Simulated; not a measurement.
HF: geometry relaxation

HF, computed with RKS PBE0-D4/def2-SVP.

Figures and captions count atoms from 1; the log counts them from 0 in places.

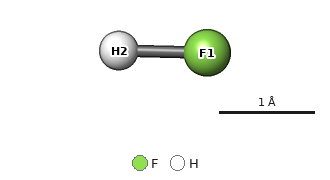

Figure 1. The input geometry (ball-and-stick view, seen at a tilt; atoms are numbered from 1 in the order of the input).

The input:
```yaml
crystal:
  periodic: [false, false, false]
  atoms:
    - { symbol: F, position_ang: [0.0, 0.0, 0.038811] }
    - { symbol: H, position_ang: [0.0, 0.0, 0.971189] }
basis:
  gaussian: { orbitals: def2-SVP }
hamiltonian:
  xc: pbe0
  dispersion: d4
output:
  forces: true
relax:
  f_tol: 0.003
  max_steps: 120
```

Launch command:
```bash
dft run input.yaml --threads 1 --pin off --max-ram 2560MiB --backend cpu --events-out ev --progress --plain --runs-dir out
```

Log:
```
The last accepted step is kept in [file] (removed where the run ends without a failure and the disk answers)
Engine: dft, aarch64-unknown-linux-gnu
Functional definition: PBE0
  parameter a = 0.25
  parameter kappa = 0.804
  parameter beta = 0.06672455060314922
  exchange = (1 - a)*pbe_x(kappa = kappa, mu = beta*pi^2/3) + a*exact_x
  correlation = pbe_c(beta = beta)
191 factors; integrals over basis functions are off by at most 3.6e-4 eV
mean field evaluation 1: about -2726.9515 eV, gradient 2.9e1 eV
mean field evaluation 2: about -2726.4392 eV, gradient 3.5e1 eV
mean field evaluation 4: about -2728.1655 eV, gradient 9.9e-2 eV
mean field evaluation 8: about -2728.1647 eV, gradient 5.0e-5 eV
mean field -2728.16473785 eV, -100.2582048995 hartree, gradient 8.7e-5 eV, S^2 0.000000; 0 other end points of the search recorded, 0 dependent functions left out
the calculation of the forces begins
reference -2728.16474563 eV, -100.2582051855 hartree; 5, 5 occupied and 14, 14 virtual orbitals, 191 factors
relax step   1: F+E_penalty+E_count = -2728.16625518 eV  Δ(F+E_penalty+E_count) = +0.000e0 eV  max|allowed force component| = 7.078e-1 eV/Å  Δτ_max = 0.0000 Å  (18 SCF iters, accepted)
these checks for a lower state are left out or cut short: starts, cluster_reference, orbital_swaps, neighbouring_geometries, increment
191 factors; integrals over basis functions are off by at most 3.5e-4 eV
mean field evaluation 16: about -2728.1689 eV, gradient 2.7e-5 eV
mean field -2728.16891877 eV, -100.2583585455 hartree, gradient 2.7e-5 eV, S^2 0.000000; 0 other end points of the search recorded, 0 dependent functions left out
the calculation of the forces begins
reference -2728.16892631 eV, -100.2583588224 hartree; 5, 5 occupied and 14, 14 virtual orbitals, 191 factors
relax step   2: F+E_penalty+E_count = -2728.17043294 eV  Δ(F+E_penalty+E_count) = -4.178e-3 eV  max|allowed force component| = 1.505e-1 eV/Å  Δτ_max = 0.0048 Å  (19 SCF iters, accepted)
these checks for a lower state are left out or cut short: starts, cluster_reference, orbital_swaps, neighbouring_geometries, increment
191 factors; integrals over basis functions are off by at most 3.5e-4 eV
mean field -2728.16910780 eV, -100.2583654920 hartree, gradient 6.7e-5 eV, S^2 0.000000; 0 other end points of the search recorded, 0 dependent functions left out
the calculation of the forces begins
reference -2728.16911526 eV, -100.2583657665 hartree; 5, 5 occupied and 14, 14 virtual orbitals, 191 factors
relax step   3: F+E_penalty+E_count = -2728.17062112 eV  Δ(F+E_penalty+E_count) = -1.882e-4 eV  max|allowed force component| = 4.959e-3 eV/Å  Δτ_max = 0.0013 Å  (15 SCF iters, accepted)
these checks for a lower state are left out or cut short: starts, cluster_reference, orbital_swaps, neighbouring_geometries, increment
191 factors; integrals over basis functions are off by at most 3.5e-4 eV
mean field -2728.16910795 eV, -100.2583654976 hartree, gradient 6.6e-6 eV, S^2 0.000000; 0 other end points of the search recorded, 0 dependent functions left out
the calculation of the forces begins
reference -2728.16911542 eV, -100.2583657722 hartree; 5, 5 occupied and 14, 14 virtual orbitals, 191 factors
relax step   4: F+E_penalty+E_count = -2728.17062130 eV  Δ(F+E_penalty+E_count) = -1.847e-7 eV  max|allowed force component| = 1.399e-3 eV/Å  Δτ_max = 0.0001 Å  (15 SCF iters, accepted)
191 factors; integrals over basis functions are off by at most 3.5e-4 eV
mean field evaluation 32: about -2728.1698 eV, gradient 9.3e-2 eV
```

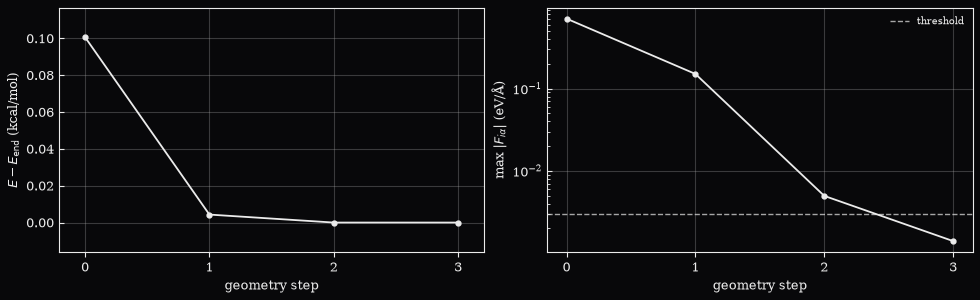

Figure 2. Progress of the relaxation, step by step (the first geometry is step 0 here and step 1 in the log). The largest moves after the best rigid fit, 0.006 Å, are those of F1 and H2. Largest moves by element: H 0.006 Å, F 0.006 Å. Among the contacts that change: F1–H2 0.932 → 0.920 Å. Over 3 geometry steps the energy falls by 0.10 kcal/mol. Largest force component: 0.71 eV/Å at the start, 0.0014 eV/Å at the end. (Atoms are counted from 1 in the order of the input.)

```
mean field -2728.16910795 eV, -100.2583654976 hartree, gradient 6.6e-6 eV, S^2 0.000000; 1 other end points of the search recorded, 0 dependent functions left out
the calculation of the forces begins
reference -2728.16911542 eV, -100.2583657722 hartree; 5, 5 occupied and 14, 14 virtual orbitals, 191 factors
Total energy: -2728.17062877 eV, -100.2584213870 hartree
Atom 0 at     0.000000     0.000000     0.044877 Å, force    -0.000000     0.000000     0.001399 eV/Å
Atom 1 at    -0.000000    -0.000000     0.965123 Å, force     0.000000    -0.000000    -0.001399 eV/Å
Dipole moment:     0.000000    -0.000000     0.387512 e Å
```

Trajectory as extended XYZ (Å, eV, eV/Å), 4 frames, from step=1 to step=4:
```
2
Properties=species:S:1:pos:R:3:forces:R:3 step=1 energy=-2728.16626
F     0.0000    0.0000    0.0388    0.0000   0.0000   0.7078
H     0.0000    0.0000    0.9712    0.0000   0.0000  -0.7078
2
Properties=species:S:1:pos:R:3:forces:R:3 step=2 energy=-2728.17043
F     0.0000    0.0000    0.0436    0.0000   0.0000   0.1505
H     0.0000    0.0000    0.9664    0.0000   0.0000  -0.1505
2
Properties=species:S:1:pos:R:3:forces:R:3 step=3 energy=-2728.17062
F     0.0000    0.0000    0.0449    0.0000   0.0000  -0.0050
H     0.0000    0.0000    0.9651    0.0000   0.0000   0.0050
2
Properties=species:S:1:pos:R:3:forces:R:3 step=4 energy=-2728.17062
F     0.0000    0.0000    0.0449    0.0000   0.0000   0.0014
H     0.0000    0.0000    0.9651    0.0000   0.0000  -0.0014
```

Summary:

```json
{"quantity": "outcome", "value": "converged"}
{"quantity": "total energy", "value": "−2728.1706 eV"}
{"quantity": "mean-field energy", "value": "−2728.1691 eV"}
{"quantity": "largest force (length of the vector) at the end", "value": "0.001 eV/Å"}
{"quantity": "hardware", "value": "1 thread of Arm Neoverse N1, 98 GiB of memory available, shared host"}
{"quantity": "wall time", "value": "1.3 s"}
{"quantity": "peak memory", "value": "0.077 GiB"}
```
